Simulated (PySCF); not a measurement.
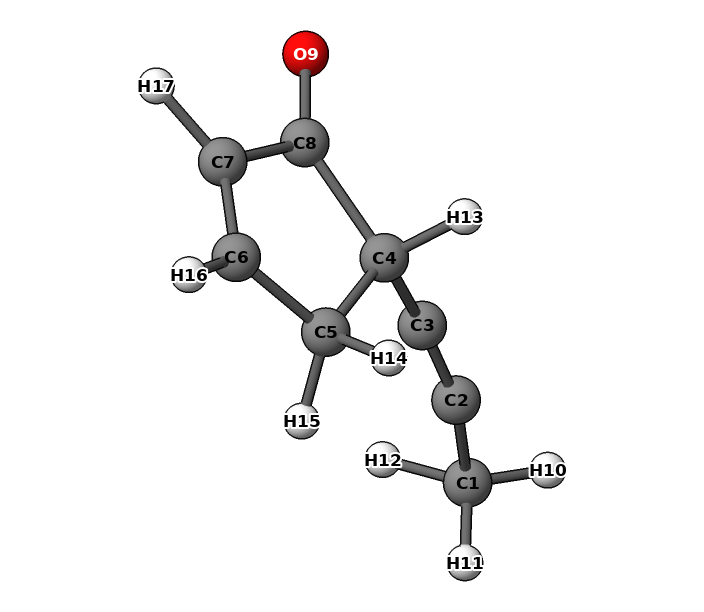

The questions are on isotropic NMR shieldings of the C atoms. Geometry: a frame of a GFN2-xTB molecular-dynamics simulation, not a minimum. Level of theory: GIAO PBE0/pcSseg-1 NMR shielding, non-relativistic, gas phase (PySCF 2.14.0).

Give the isotropic NMR shieldings of the C atoms atom by atom.

```csv
atom,σ (ppm)
C1,185.1
C2,94.8
C3,101.3
C4,146.7
C5,151.2
C6,16.3
C7,35.5
C8,−30.7
```

Cost: the PBE0/pcSseg-1 NMR shielding run behind this (17 atoms in its input) took 78 s on one thread (processor not recorded).
